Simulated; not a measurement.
# I(V) of Ir(111) / 5.5 Å vacuum / Pd(111), part 2 of 2

Wanted: I(V), the biased transmission and the potential profile of Ir(111) / 5.5 Å vacuum / Pd(111).

unnamed code; plane-wave DFT, LDA, PAW files; density and current solved under bias between two reservoirs (Landauer), atoms on ideal sites; PAW set soft_1.

So far. Step 2 (Current against voltage): The biased cycles converged, and the potential of a lead differs from one period to the next by at most 39 meV, within some hundredths of an eV as wanted.

**4. The same junction, with changed settings**

A repeat with a changed input, to see how far the result depends on it.

This step: plane-wave DFT, LDA, PAW files; density and current solved under bias between two reservoirs (Landauer), atoms on ideal sites; changed: output.current_voltage.fermi_cutoff = 24, output.current_voltage.kmesh = [9, 9]; PAW set soft_1.

Contents of input.yaml:

```yaml
crystal:
  lattice:
    - [2.7148657757, 0.0, 0.0]
    - [-1.3574328878, 2.3511427296, 0.0]
    - [0.0, 0.0, 64.7180355265]
  atoms:
    - { symbol: Ir, position: [0.0, 0.0, 0.1081615031] }
    - { symbol: Ir, position: [0.3333333333, 0.6666666667, 0.1424128305] }
    - { symbol: Ir, position: [0.6666666667, 0.3333333333, 0.1766641579] }
    - { symbol: Ir, position: [0.0, 0.0, 0.2109154853] }
    - { symbol: Ir, position: [0.3333333333, 0.6666666667, 0.2451668127] }
    - { symbol: Ir, position: [0.6666666667, 0.3333333333, 0.2794181401] }
    - { symbol: Ir, position: [0.0, 0.0, 0.3136694675] }
    - { symbol: Ir, position: [0.3333333333, 0.6666666667, 0.3479207949] }
    - { symbol: Ir, position: [0.6666666667, 0.3333333333, 0.3821721223] }
    - { symbol: Ir, position: [0.0, 0.0, 0.4164234497] }
    - { symbol: Ir, position: [0.3333333333, 0.6666666667, 0.4506747771] }
    - { symbol: Pd, position: [0.0, 0.0, 0.5356588152] }
    - { symbol: Pd, position: [0.3333333333, 0.6666666667, 0.5712767834] }
    - { symbol: Pd, position: [0.6666666667, 0.3333333333, 0.6068947516] }
    - { symbol: Pd, position: [0.0, 0.0, 0.6425127197] }
    - { symbol: Pd, position: [0.3333333333, 0.6666666667, 0.6781306879] }
    - { symbol: Pd, position: [0.6666666667, 0.3333333333, 0.7137486561] }
    - { symbol: Pd, position: [0.0, 0.0, 0.7493666242] }
    - { symbol: Pd, position: [0.3333333333, 0.6666666667, 0.7849845924] }
    - { symbol: Pd, position: [0.6666666667, 0.3333333333, 0.8206025606] }
    - { symbol: Pd, position: [0.0, 0.0, 0.8562205287] }
    - { symbol: Pd, position: [0.3333333333, 0.6666666667, 0.8918384969] }
kpoints:
  mp_grid: { grid: [8, 8, 1] }
hamiltonian:
  xc: lda
  pseudopotentials: { kind: paw, paw: { folder: soft_1 }, xc_functional: pbe }
scf:
  occupations: { method: fermi_dirac, width: 0.1 }
  max_iter: 80
output:
  current_voltage:
    leads: [[4, 5], [15, 16]]
    bias: [0.3, -0.3, 0.6, -0.6]
    kmesh: [9, 9]
    de: 0.036
    electrode_ends: [10, 11]
    fermi_cutoff: 24
  write_potential: true
  write_density: true
  volumetric_format: npy
```

The run is started by

```
$ dft run input.yaml --threads 4 --pin off --max-ram 15360MiB --backend cpu --events-out ev --progress --plain --runs-dir out
```

Numbers of over 12 decimals in the logs are rounded to 6 here.

The program printed:

```text
[...]
Crystal: 22 atoms, lattice volume = 413.098 Å³
Basis set: ecut = 420 eV, 8143 PW (Γ)
Bands: 231, of which v1, the nominal top of the filled ones, is band 193 counted from 1 (192 counted from 0)
Symmetry: 6 space group operations
[...]
k-points: 10 of 64 (time reversal used)
[...]
SCF iter   1: F=—  HF=-203672.291572 eV  |F-HF|=—  |Δ(HF+E_count)|=         —  Δρ=2.95e-1  dr2=5.65e4  ethr=3.10e-3  ⟨swp⟩=7.0  Hψ=8915  notcnv=0  defer=36
[...]
SCF iter  15: F=-203597.000382 eV  HF=-203597.000382 eV  |F-HF|=4.63e-8  |Δ(HF+E_count)|=  9.90e-10  Δρ=8.39e-7  dr2=4.74e-8  ethr=2.60e-11  ⟨swp⟩=12.1  Hψ=6752  notcnv=0
SCF 1 converged in 15 iterations: F = -203597.000382 eV  dr2 = 4.74e-8
[...]
bias +0 V, iteration  1: dr2 2.61e-1 eV, mean Fermi level 15.8459 eV
bias +0 V, iteration  2: dr2 4.83e-3 eV, mean Fermi level 15.8457 eV
bias +0 V, iteration  3: dr2 1.78e-3 eV, mean Fermi level 15.8481 eV
bias +0 V, iteration  4: dr2 2.38e-4 eV, mean Fermi level 15.8469 eV
bias +0 V, iteration  5: dr2 6.81e-5 eV, mean Fermi level 15.8470 eV
bias +0 V, iteration  6: dr2 1.71e-5 eV, mean Fermi level 15.8470 eV
bias +0 V, iteration  7: dr2 1.16e-6 eV, mean Fermi level 15.8470 eV
bias +0 V, iteration  8: dr2 4.12e-7 eV, mean Fermi level 15.8470 eV
bias +0 V, iteration  9: dr2 4.95e-8 eV, mean Fermi level 15.8470 eV
bias +0.3 V, iteration  1: dr2 7.36e2 eV, mean Fermi level 15.8764 eV
bias +0.3 V, iteration  2: dr2 8.82e1 eV, mean Fermi level 15.8570 eV
bias +0.3 V, iteration  3: dr2 3.70e-1 eV, mean Fermi level 15.8510 eV
bias +0.3 V, iteration  4: dr2 2.92e-3 eV, mean Fermi level 15.8501 eV
bias +0.3 V, iteration  5: dr2 1.92e-5 eV, mean Fermi level 15.8499 eV
bias +0.3 V, iteration  6: dr2 4.35e-6 eV, mean Fermi level 15.8499 eV
bias +0.3 V, iteration  7: dr2 2.69e-7 eV, mean Fermi level 15.8498 eV
bias +0.3 V, iteration  8: dr2 1.43e-7 eV, mean Fermi level 15.8499 eV
bias +0.3 V, iteration  9: dr2 1.98e-8 eV, mean Fermi level 15.8498 eV
bias -0.3 V, iteration  1: dr2 1.81e-3 eV, mean Fermi level 15.8442 eV
bias -0.3 V, iteration  2: dr2 3.87e-4 eV, mean Fermi level 15.8450 eV
bias -0.3 V, iteration  3: dr2 6.53e-6 eV, mean Fermi level 15.8452 eV
bias -0.3 V, iteration  4: dr2 3.38e-6 eV, mean Fermi level 15.8453 eV
bias -0.3 V, iteration  5: dr2 3.67e-7 eV, mean Fermi level 15.8453 eV
bias -0.3 V, iteration  6: dr2 7.08e-8 eV, mean Fermi level 15.8453 eV
bias +0.6 V, iteration  1: dr2 4.04e-3 eV, mean Fermi level 15.8506 eV
bias +0.6 V, iteration  2: dr2 1.71e-4 eV, mean Fermi level 15.8509 eV
bias +0.6 V, iteration  3: dr2 1.66e-5 eV, mean Fermi level 15.8512 eV
bias +0.6 V, iteration  4: dr2 1.68e-6 eV, mean Fermi level 15.8512 eV
bias +0.6 V, iteration  5: dr2 1.81e-7 eV, mean Fermi level 15.8512 eV
bias +0.6 V, iteration  6: dr2 1.42e-8 eV, mean Fermi level 15.8512 eV
bias -0.6 V, iteration  1: dr2 5.98e-3 eV, mean Fermi level 15.8428 eV
bias -0.6 V, iteration  2: dr2 1.64e-3 eV, mean Fermi level 15.8438 eV
bias -0.6 V, iteration  3: dr2 4.54e-5 eV, mean Fermi level 15.8440 eV
bias -0.6 V, iteration  4: dr2 1.52e-5 eV, mean Fermi level 15.8441 eV
bias -0.6 V, iteration  5: dr2 1.72e-6 eV, mean Fermi level 15.8441 eV
bias -0.6 V, iteration  6: dr2 3.06e-7 eV, mean Fermi level 15.8441 eV
bias -0.6 V, iteration  7: dr2 9.60e-8 eV, mean Fermi level 15.8441 eV
transmission: 47 of 468 steps passed
transmission: 95 of 468 steps passed
[...]
transmission: 468 of 468 steps passed
[...]
SCF converged after 15 iterations
Free energy (F): -203597.000382 eV
[...]
Internal energy: -203595.856517 eV  (E = F + TS)
E sigma→0 (E₀):  -203596.428450 eV
Entropy (-TS):   -1.143864 eV (-51.994 meV/atom)
Fermi energy:    15.842951 eV
[...]
--- Band table (eV; the first three rows and the last of 10) ---
  k-point 0: bands = [... 189 lower, 14.7987, 14.8109, 14.8109, 14.9256, 14.9800, 14.9800, 15.0825, 15.0825, ... 34 higher]
  k-point 1: bands = [... 189 lower, 14.6847, 14.7218, 14.7664, 14.8221, 14.8250, 14.9133, 14.9668, 14.9860, ... 34 higher]
  k-point 2: bands = [... 189 lower, 14.8227, 14.8847, 14.9327, 15.0414, 15.0711, 15.1869, 15.2388, 15.2680, ... 34 higher]
  k-point 9: bands = [... 189 lower, 15.9415, 15.9642, 16.1741, 16.2586, 16.3520, 16.5150, 16.5230, 16.6748, ... 34 higher]
--- Current–voltage curve ---
[...]
electrodes : end at 29.17 and 34.67 Å
  density    : 257 bands, filled at a thermal energy of 1.000e-1 eV; current at 300 K
[...]
+0      0.0000e0                   -             0.0000e0        0.0000e0     +0.000            0.00e0           38.8   9
      +0.3     2.7331e-7                   -            2.7211e-7      9.2267e-12     +0.298           3.38e-3           39.2   9
      -0.3    -3.5378e-7                   -           -3.5358e-7      1.0970e-10     -0.298          -3.68e-3           39.0   6
[...]
-0.6    -7.0723e-7                   -           -7.0587e-7       2.5299e-9     -0.596          -7.57e-3           39.1   7
  At 0 V the conductance is 9.4865e-7 S, 1.4862e13 S/m².
```

The job ended after 4 min (4 threads of AMD EPYC 9R14 (Zen 4), shared host; peak memory 2.6 GiB).

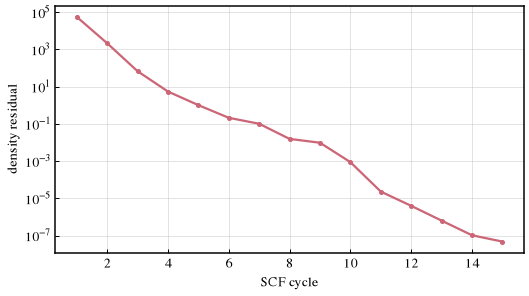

Residual by cycle in this run.

The run finished with changed settings (output.current_voltage.fermi_cutoff = 24 and output.current_voltage.kmesh = [9, 9]); it serves as a test.

The two runs compared:

```
                                      quantity   this run  sound run  difference
                     conductance at 0 V (S/m²)   1.486e13   1.582e13     -9.5e11
              conductance at 0 V per cell (G₀)   0.012244   0.013030     -7.9e-4
                          current at 0.3 V (A)   2.733e-7   3.037e-7     -3.0e-8
                         current at -0.3 V (A)  -3.538e-7  -3.734e-7      2.0e-8
                          current at 0.6 V (A)   6.357e-7   7.056e-7     -7.0e-8
                         current at -0.6 V (A)  -7.072e-7  -8.145e-7      1.1e-7
I/V at the lowest positive bias, per cell (G₀)   0.011758   0.013065    -0.00131
```

The two runs differ clearly in the current at 0.3 V: 2.7e-7 A against 3.0e-7 A.

**5. Results**

```yaml
conductance_at_0_v: 1.6e13 S/m²
current_density_at_minus_0p6_v: -1.28e13 A/m²
current_density_at_minus_0p3_v: -5.85e12 A/m²
current_density_at_0p3_v: 4.76e12 A/m²
current_density_at_0p6_v: 1.11e13 A/m²
voltage_drop_at_0p6_v: 0.596 V
```

**Reading.** The junction passes 1.1e13 A/m² at 0.6 V and has a conductance of 1.6e13 S/m² at 0 V. With 0.013 G0 per surface cell the junction is in the tunnelling regime. 99.3 % of the bias falls between the cuts in the two leads at 0.6 V, the rest at the reservoirs. From 0.3 to 0.6 V in size, I/V changes by a factor of 1.2 on the positive branch (superlinear) and 1.1 on the negative one (near linear). At ±0.6 V the current is 1.2 times larger when the upper lead has the higher Fermi level, and the half mesh gives the same sense (1.1). On every other k-point the current differs by up to 13 % (at -0.6 V), so the mesh isn't converged. Spin-orbit coupling is left out, which matters for Ir. Pd(111) is compressed by 1.3 % in plane to fit Ir(111), at its own atomic volume.

[Logs are printed without paths, hosts, clocks, repeated set-up lines and the standing remarks that a program may print on its own settings, such as how far it seeks lower states.]

[Hosts, paths, dates, database ids (printed as entryN), source tags and the programs' standing remarks are cut or masked in the printed files.]
